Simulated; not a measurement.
Po⁴⁵⁺ (Z = 84, 39 electrons) in the configuration [Kr] 4d1 5s2 (high spin). The calculation used the in-house radial solver at this level: scalar-relativistic Kohn-Sham, PBE, spin-polarised, spherical densities, point nucleus.

Wanted: the radial spin density.

The curve integrates to 1 unpaired electron, held by 4d (+1). Its largest value, 3.84 electrons/bohr, lies near r = 0.34 bohr. Regions of the opposite sign are negligible.

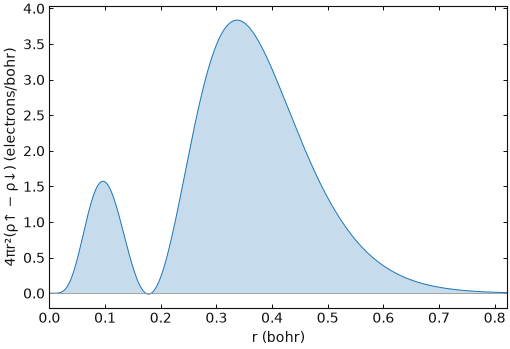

Cost: the run behind this took 0.36 s (wall time) on one thread (processor not recorded).
